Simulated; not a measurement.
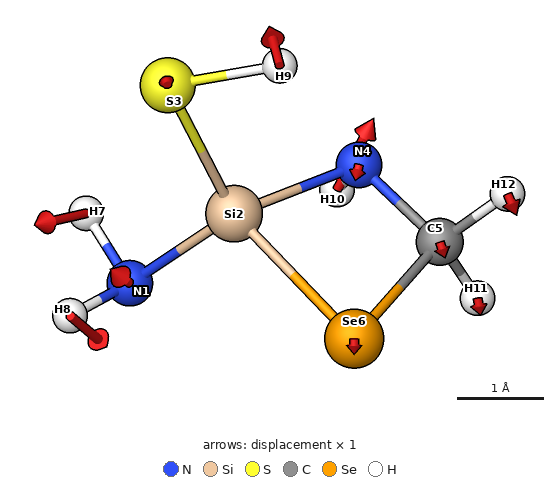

This is a relaxation of CH₆N₂SSeSi. The starting structure is drawn; red arrows show the displacements, at their true length. The two geometries are superimposed by the best rigid fit.

The picture is a ball-and-stick view, seen from a free direction.

The run was meant to prepare an end point of a later path (torsion) calculation, from a guessed geometry; whether the relaxed structure still is that end point isn't judged here.

All numbers below come from RKS BLYP-D4/def2-SVP.

Input file:
```yaml
crystal:
  periodic: [false, false, false]
  atoms:
    - { symbol: "N", position_ang: [-1.6016, -1.1272, 0.8548] }
    - { symbol: Si, position_ang: [-0.5344, 0.2089, 0.3197] }
    - { symbol: S, position_ang: [-1.4746, 2.1486, 0.1336] }
    - { symbol: "N", position_ang: [0.4749, -0.2309, -1.1227] }
    - { symbol: C, position_ang: [1.729, -0.2508, -0.4909] }
    - { symbol: Se, position_ang: [1.395, 0.2282, 1.427] }
    - { symbol: H, position_ang: [-2.4149, -1.0852, 0.1658] }
    - { symbol: H, position_ang: [-2.0067, -0.7667, 1.7558] }
    - { symbol: H, position_ang: [-0.2313, 2.7496, -0.2371] }
    - { symbol: H, position_ang: [0.1448, -1.2287, -1.319] }
    - { symbol: H, position_ang: [2.2057, -1.2397, -0.5308] }
    - { symbol: H, position_ang: [2.3912, 0.5387, -0.9223] }
basis:
  gaussian: { orbitals: def2-SVP }
hamiltonian:
  xc: blyp
  dispersion: d4
relax:
  f_tol: 0.015
  max_steps: 40
```

Command:
```bash
dft run input.yaml --threads 2 --pin off --max-ram 3072MiB --backend cpu --events-out ev --progress --plain --runs-dir out
```

**Atoms of which element are displaced furthest, and by how much?**

Hydrogen: up to 1.02 Å, against 0.44 Å for nitrogen.

**What did the optimiser do to the structure, and how much energy did it gain?**

The energy falls by 78.6 kJ/mol in 18 accepted moves (19 points after the start). The largest force component goes from 3.4 to 0.012 eV/Å. The line search rejected the trial step at point 11 of the run, counted from 0. The largest move after the best rigid fit is that of H10, 1.02 Å. Largest moves by element: H 1.02 Å, N 0.44 Å, C 0.21 Å, Se 0.20 Å, S 0.17 Å, Si 0.06 Å. Some distances before and after: Si2–Se6 2.225 → 2.327 Å, N1–Si2 1.792 → 1.720 Å, Si2–N4 1.815 → 1.744 Å, S3–H9 1.430 → 1.362 Å. Bond angles that change, for instance: Si2–N4–H10 101.6° → 133.3°, Si2–N1–H7 103.4° → 124.2°, Si2–N1–H8 103.3° → 122.0°. Among other motions, torsion angles change about Si2–S3 by about 20°. Cost: 63 s on 2 threads of AMD EPYC 7B13 (Zen 3) (shared host), peak memory 0.23 GiB.
